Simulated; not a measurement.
# From LDA to G0W0: ZrSe2 (1T monolayer), part 2 of 2

How far does one-shot GW move the LDA gap of ZrSe2 (1T monolayer)?

LDA, then G0W0 on it, plane waves, PAW. Known limits of the many-body steps: not at the basis limit; coarse mesh for a sheet; no spin-orbit coupling.

So far. Step 3 (Bands along the symmetry lines): The gap is indirect, with the least direct gap 0.71 eV higher.

### 4. G0W0 on the 6×6×1 mesh

G0W0 replaces the xc potential by the self-energy, built once from these orbitals. Only a window of levels is corrected, while the sums run over the empty bands that the input names. This step takes PAW set soft_1 files.

This step: G0W0 on LDA, plane waves, PAW; PAW set soft_1.

The input, input.yaml:

```yaml
crystal:
  lattice:
    - [3.7183383315, 0.0, 0.0]
    - [-1.8591691658, 3.220175455, 0.0]
    - [0.0, 0.0, 29.4]
  atoms:
    - { symbol: Zr, position: [0.0, 0.0, 0.5] }
    - { symbol: Se, position: [0.3333333333, 0.6666666667, 0.5531124718] }
    - { symbol: Se, position: [0.6666666667, 0.3333333333, 0.4468875282] }
  periodic: [true, true, false]
kpoints:
  mp_grid: { grid: [6, 6, 1] }
hamiltonian:
  xc: lda
  pseudopotentials: { kind: paw, paw: { folder: soft_1 }, xc_functional: pbe }
scf:
  occupations: { method: fixed }
  convergence: { dr2_threshold: 1.0e-10 }
gw:
  n_empty_bands: 418
  ecut_chi: 65.0
  qp_bands: [v2, c2]
  qp_kpoints: band_edges
  screening: { model: contour_deformation }
```

Command:

```
$ dft run input.yaml --threads 4 --pin off --max-ram 17510MiB --backend cpu --events-out ev --progress --plain --runs-dir out
```

Numbers of over 12 decimals in the logs are rounded to 6 here.

The log of the run:

```text
[...]
Crystal: 3 atoms, lattice volume = 352.027 Å³
Basis set: ecut = 420 eV, 6879 PW (Γ)
Bands: 27, of which v1, the nominal top of the filled ones, is band 22 counted from 1 (21 counted from 0)
Symmetry: 12 space group operations
[...]
k-points: 7 of 36
[...]
SCF iter   1: F=—  HF=-14848.470619 eV  |F-HF|=—  |Δ(HF+E_count)|=         —  Δρ=1.79e-2  dr2=1.73e0  ethr=3.10e-3  ⟨swp⟩=6.7  Hψ=810  notcnv=0  defer=19
[...]
SCF iter  11: F=-14847.860887 eV  HF=-14847.860887 eV  |F-HF|=7.28e-12  |Δ(HF+E_count)|=  2.98e-10  Δρ=4.81e-8  dr2=6.16e-12  ethr=1.00e-12  ⟨swp⟩=16.1  Hψ=929  notcnv=0
SCF 1 converged in 11 iterations: F = -14847.860887 eV  dr2 = 6.16e-12
[...]
G₀W₀ screening: q 1/7
[... further progress lines ...]
SCF converged after 11 iterations
Free energy (F): -14847.860887 eV
[...]
Internal energy: -14847.860887 eV  (E = F + TS)
E sigma→0 (E₀):  -14847.860887 eV
Fermi energy:    -5.680429 eV
[...]
--- Band table (eV; the first three rows and the last of 7) ---
  k-point 0: bands = [... 18 lower, -8.3532, -6.9952, -5.6804, -5.6804, -4.6806, -4.6806, -4.0823, -1.1825, ... 1 higher]
  k-point 1: bands = [... 18 lower, -8.2252, -7.4275, -6.4987, -6.4258, -4.7280, -3.8512, -3.5615, -2.0406, ... 1 higher]
  k-point 2: bands = [... 18 lower, -8.5908, -8.1909, -6.9454, -6.8232, -5.2018, -3.2403, -2.9845, -1.3320, ... 1 higher]
  k-point 6: bands = [... 18 lower, -9.3428, -7.9468, -7.9468, -7.8035, -3.8800, -3.2685, -3.2685, -1.1538, ... 1 higher]
--- G₀W₀: contour deformation, 8 samples at zero and on the imaginary axis and 2 off it, 36 q-points, 418 empty bands' worth ---
  eigenvalues of the whole cell's RPA ε∞ on this k-mesh (on a slab, of 1 + 4πα/V) = 1.1707, 6.7102, 6.7102; static W/v taken at q = 0 is 0.366061
  bands read: the sum over 440 bands ends inside a degenerate multiplet in 2 slots, whose members it reads at an even weight; the widest, k=0: bands 440 to 441 (counted from 1) at 1/2 each
  gw.qp_kpoints: band_edges: 6 of 7 stored k-points solved, in 1 pass; an edge of the gap read off the rows below is read off those points alone
    valence top: of the k-points left out ik 6 came nearest to being solved in a further pass, in band 22 (counted from 1, as in the quasiparticle table): it holds the edge there only if its correction is more favourable than any solved in that band by at least 2.097 eV; those differ by 0.149 eV
    conduction bottom: of the k-points left out ik 6 came nearest to being solved in a further pass, in band 23 (counted from 1, as in the quasiparticle table): it holds the edge there only if its correction is more favourable than any solved in that band by at least 1.507 eV; those differ by 0.105 eV
    ik  band        ε_KS         Σx   Σc(E_QP)       V_xc       Z   E_QP_lin       E_QP  E_QP is
     0    21     -5.6804   -17.5687     1.3743   -16.1318  0.6881    -5.7432    -5.7430  root
     0    22     -5.6804   -17.5687     1.3743   -16.1318  0.6881    -5.7432    -5.7430  root
     0    23     -4.6806   -10.6785    -4.8480   -16.2911  0.6724    -3.8452    -3.9160  root
     0    24     -4.6806   -10.6785    -4.8480   -16.2911  0.6724    -3.8452    -3.9160  root
     1    21     -6.4987   -16.8530     1.8792   -14.7970  0.6741    -6.6776    -6.6754  root
     1    22     -6.4258   -16.8392     1.1543   -15.6483  0.6786    -6.4624    -6.4623  root
     1    23     -4.7280   -10.4240    -4.5965   -15.7350  0.6733    -3.9569    -4.0135  root
     1    24     -3.8512   -11.2754    -4.8523   -16.8482  0.6584    -3.0693    -3.1308  root
     2    21     -6.9454   -17.1678     2.0497   -14.9486  0.6596    -7.1171    -7.1149  root
     2    22     -6.8232   -17.2718     1.6960   -15.4477  0.6728    -6.9526    -6.9513  root
     2    23     -5.2018   -10.0981    -4.2382   -15.0044  0.6802    -4.4888    -4.5336  root
     2    24     -3.2403   -10.9673    -5.7211   -17.4765  0.6478    -2.3727    -2.4523  root
     3    21     -7.2953   -17.0889     2.2266   -14.6397  0.6557    -7.5222    -7.5178  root
     3    22     -6.7822   -17.5591     1.9285   -15.4588  0.6753    -6.9563    -6.9540  root
     3    23     -5.3870   -10.3066    -4.0428   -15.0093  0.6813    -4.6878    -4.7271  root
     3    24     -3.0479   -11.0895    -6.1662   -18.0948  0.6396    -2.1124    -2.2088  root
     4    21     -7.5642   -16.8849     1.7333   -15.0854  0.6568    -7.6307    -7.6304  root
     4    22     -6.5688   -17.3763     1.9571   -15.2535  0.6715    -6.7364    -6.7345  root
     4    23     -4.3789   -10.2217    -4.9913   -15.9362  0.6626    -3.5972    -3.6558  root
     4    24     -3.9542   -10.5685    -4.4580   -15.6862  0.6647    -3.2505    -3.2945  root
     5    21     -7.8858   -17.1840     2.1677   -14.8817  0.6488    -8.0216    -8.0204  root
     5    22     -7.2659   -17.2835     2.1923   -14.9055  0.6556    -7.4548    -7.4516  root
     5    23     -4.4894   -10.5348    -4.4634   -15.6659  0.6685    -3.7730    -3.8217  root
     5    24     -3.3401   -10.5566    -5.4363   -16.7428  0.6503    -2.5226    -2.5902  root
```

It took 2.3 min on 4 threads of Arm Neoverse V2, shared host; peak memory 2.6 GiB.

This step gave:

```
bands summed                                 : 440
plane waves in the screening matrix          : 465
q-points in the mesh                         : 36
G0W0 gap on the mesh                         : 1.016 eV
k of the valence top                         : 0, 0, 0
k of the conduction bottom                   : 0, -0.5, 0
starting gap on the mesh                     : 0.2934 eV
Z at the valence top                         : 0.6881
Z at the conduction bottom                   : 0.6813
least direct G0W0 gap on the computed points : 1.827 eV
```

The gap on the mesh goes from 0.29 eV to 1.02 eV, a correction of +0.72 eV. Between the two edge states, bare exchange in place of the xc potential would open the gap by 6.14 eV, and correlation takes back 5.42 eV.

Limits: finite bands, cutoff and mesh; coarse mesh for a sheet; no spin-orbit coupling. v1 is the top filled band, c1 the lowest empty one. The levels before and after the correction (eV, zero at the valence-band top of each column):

```csv
,conduction bottom,valence top
Kohn-Sham,0.29,0.00
G0W0,1.02,0.00
```

```csv
,level,occupation,energy (eV)
Kohn-Sham,Γ v2-v1,2,0.000
Kohn-Sham,Γ c1-c2,0,1.000
Kohn-Sham,(0 -0.5 0) v2,2,-1.615
Kohn-Sham,(0 -0.5 0) v1,2,-1.102
Kohn-Sham,(0 -0.5 0) c1,0,0.293
Kohn-Sham,(0 -0.5 0) c2,0,2.633
G0W0,Γ v2-v1,2,0.000
G0W0,Γ c1-c2,0,1.827
G0W0,(0 -0.5 0) v2,2,-1.775
G0W0,(0 -0.5 0) v1,2,-1.211
G0W0,(0 -0.5 0) c1,0,1.016
G0W0,(0 -0.5 0) c2,0,3.534
```

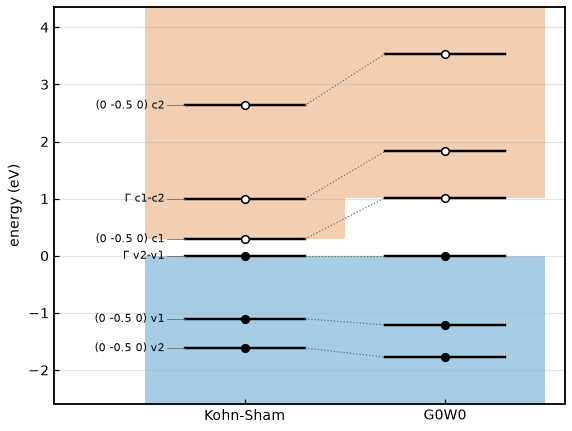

Levels before and after the correction. Shaded: valence and conduction bands. Filled marks are occupied levels, open marks empty ones.

The parts of the quasiparticle energy at the two band edges (eV; QP = start + Σx + Σc − Vxc):

```csv
run,edge,start,Σx,Σc,Vxc,Z,QP
G0W0,valence top,-5.68,-17.57,1.37,-16.13,0.69,-5.74
G0W0,conduction bottom,-5.39,-10.31,-4.04,-15.01,0.68,-4.73
```

### 5. Spin-orbit coupling

Spin-orbit coupling can split or shift the edges; a non-collinear run measures by how much.

This step: DFT, LDA with spin-orbit coupling, plane waves, PAW; PAW set soft_1.

The input, input.yaml:

```yaml
crystal:
  lattice:
    - [3.7183383315, 0.0, 0.0]
    - [-1.8591691658, 3.220175455, 0.0]
    - [0.0, 0.0, 29.4]
  atoms:
    - { symbol: Zr, position: [0.0, 0.0, 0.5] }
    - { symbol: Se, position: [0.3333333333, 0.6666666667, 0.5531124718] }
    - { symbol: Se, position: [0.6666666667, 0.3333333333, 0.4468875282] }
  periodic: [true, true, false]
kpoints:
  mp_grid: { grid: [6, 6, 1] }
  band_path:
    path: [[0.0, 0.0, 0.0], [0.5, 0.0, 0.0], [0.3333333333, 0.3333333333, 0.0]]
    npoints: 1
hamiltonian:
  xc: lda
  pseudopotentials: { kind: paw_fr, paw: { folder: soft_1 }, xc_functional: pbe }
scf:
  occupations: { method: fermi_dirac, width: 0.02 }
  n_extra_bands: 10
magnetization:
  noncollinear: true
  spin_orbit: true
output:
  eigenvalues: true
  forces: true
  stress: true
```

The log of the run:

```text
[...]
non-collinear run that drives no moment, with spin-orbit: no starting moment large enough to seed its density (crystal.atoms[].spin), no starting occupations that ask for one, no magnetisation constraint and no magnetic field, so the semilocal B_xc is pinned to zero
Crystal: 3 atoms, lattice volume = 352.027 Å³
Basis set: ecut = 420 eV, 6879 PW (Γ)
Bands: 54, of which v1, the nominal top of the filled ones, is band 44 counted from 1 (43 counted from 0)
Symmetry: 12 space group operations + 12 with time reversal
[...]
k-points: 7 of 36
Projection manifold: j_resolved (fully-relativistic pseudo-atomic orbitals)
[...]
SCF iter   1: F=—  HF=-14849.603629 eV  |F-HF|=—  |Δ(HF+E_count)|=         —  Δρ=1.79e-2  dr2=1.74e0  dr2_m=0.00e0 (ungated)  ethr=3.10e-3  |M|=0.00e0 ∫|m|=0.00e0 μB  |m|>n=0.0e0 m-floor=0.0e0 τ_xc=0.0e0  β_m=0.30  ⟨swp⟩=14.6  Hψ=1236  notcnv=0
[...]
spin=Noncollinear: Resta preconditioning applied to the charge; magnetization (m_x, m_y, m_z) channels mix plain (no charge-response kernel on spin).
SCF iter   2: F=—  HF=-14849.158627 eV  |F-HF|=—  |Δ(HF+E_count)|=   4.45e-1  Δρ=9.90e-3  dr2=4.63e-1  dr2_m=0.00e0 (ungated)  ethr=3.10e-3  |M|=0.00e0 ∫|m|=0.00e0 μB  |m|>n=0.0e0 m-floor=0.0e0 τ_xc=0.0e0  β_m=0.44  ⟨swp⟩=3.1  Hψ=337  notcnv=0  defer=30
[...]
SCF iter   9: F=-14848.993249 eV  HF=-14848.993249 eV  |F-HF|=1.66e-8  |Δ(HF+E_count)|=   1.81e-8  Δρ=1.48e-6  dr2=2.84e-8  dr2_m=0.00e0 (ungated)  ethr=2.27e-10  |M|=0.00e0 ∫|m|=0.00e0 μB  |m|>n=0.0e0 m-floor=0.0e0 τ_xc=0.0e0  ⟨swp⟩=20.0  Hψ=1234  notcnv=0
SCF 1 converged in 9 iterations: F = -14848.993249 eV  dr2 = 2.84e-8
[...]
SCF converged after 9 iterations
Magnetization: |M| = 0.0000 μB,  M = (+0.0000, +0.0000, +0.0000) μB
Absolute magnetization: 0.0000 μB (∫|m|)
  site 0: m = (+0.0000, +0.0000, +0.0000) μB, |m| = 0.0000 μB  (R = 1.10 Å)
  site 1: m = (+0.0000, +0.0000, +0.0000) μB, |m| = 0.0000 μB  (R = 1.10 Å)
  site 2: m = (+0.0000, +0.0000, +0.0000) μB, |m| = 0.0000 μB  (R = 1.10 Å)
Free energy (F): -14848.993249 eV
[...]
Internal energy: -14848.992661 eV  (E = F + TS)
E sigma→0 (E₀):  -14848.992955 eV
Entropy (-TS):   -0.000588 eV (-0.196 meV/atom)
Fermi energy:    -5.459092 eV
[...]
--- Forces (eV/Å), atoms counted from 1 ---
  atom   1  Zr     0.00000000    -0.00000000     0.00000000
  atom   2  Se     0.00000000    -0.00000000     0.01182928
  atom   3  Se     0.00000000     0.00000000    -0.01182928
  max |Σ_I F_I| component: 3.47e-18 eV/Å
--- 2D stress c σ (N/m, compression-positive) ---
        0.012552       0.000000       0.000000
        0.000000       0.012552       0.000000
        0.000000       0.000000       0.000000
  P = ½ c Tr σ = 0.0126 N/m
--- Band table (eV; the first three rows and the last of 7) ---
  k-point 0: bands = [... 40 lower, -5.8178, -5.8178, -5.5137, -5.5137, -4.6813, -4.6813, -4.6715, -4.6715, ... 6 higher]
  k-point 1: bands = [... 40 lower, -6.5662, -6.5662, -6.3375, -6.3375, -4.7229, -4.7229, -3.8497, -3.8497, ... 6 higher]
  k-point 2: bands = [... 40 lower, -7.0205, -7.0205, -6.7455, -6.7455, -5.1962, -5.1962, -3.2397, -3.2397, ... 6 higher]
  k-point 6: bands = [... 40 lower, -7.9407, -7.9407, -7.7718, -7.7718, -3.8755, -3.8755, -3.3096, -3.3096, ... 6 higher]
```

Elapsed: 10 s, on 4 threads; peak memory 1.4 GiB; 40 s of CPU time.

This step gave:

| Property | Result |
| --- | --- |
| gap | 0.1321 eV |
| valence top at | Γ |
| conduction bottom at | M |
| least direct gap | 0.8324 eV |
| cell height | 29.40 Å |
| thickness between outer atoms | 3.123 Å |
| ionisation potential (top face) | 5.514 eV |
| electron affinity (top face) | 5.382 eV |

The gap stands −0.16 eV against LDA.

With spin-orbit coupling the LDA gap goes from 0.293 eV to 0.132 eV, a change of −0.161 eV, read at the same corners and edge points and on the mesh. Added to the G0W0 gap, 1.016 eV, it gives 0.855 eV.

### 6. Results

- LDA gap: 0.29 eV, indirect
- G0W0 gap on the mesh: 1.02 eV, from k = Γ to k = (0.000, -0.500, 0.000)
- with the spin-orbit change: 0.85 eV
- GW settings: 6×6×1 mesh, 418 empty bands, screening to 65 eV, PAW set soft_1 files
- known limits: not at the basis limit; coarse mesh for a sheet

**Reading.** The correction moves the gap on the mesh from 0.29 eV to 1.02 eV (+0.72 eV): the valence edge shifts by −0.06 eV and the conduction edge by +0.66 eV on the run's own scale; in a sheet such absolute shifts are far from their band limit. Z is 0.69 and 0.68 at the edges. The GW step took 2.3 min, about 49 times the 2.8 s of the LDA step. The run is at finite bands, cutoff and mesh; with a second rung (194 bands and 36 eV gave 0.92 eV, 440 bands and 65 eV 1.02 eV), a line in one over the bands estimates the limit at 1.09 eV on this mesh. The mesh in the plane is coarse for a sheet; gap and any exciton binding can still move on denser ones.

[Paths, hosts, dates, memory and timing lines, banners, echoed tables and standing remarks are left out of the program output.]

[Logs are printed without paths, hosts, clocks, repeated set-up lines and the standing remarks that a program may print on its own settings, such as how far it seeks lower states.]

[Runs of the session that timed out or met a known fault of the program may be left out.]

[Cells called generated may have been cut or substituted from an entry of the Crystallography Open Database or the Materials Project.]

[Hosts, paths, dates, database ids (printed as entryN), source tags and the programs' standing remarks are cut or masked in the printed files.]
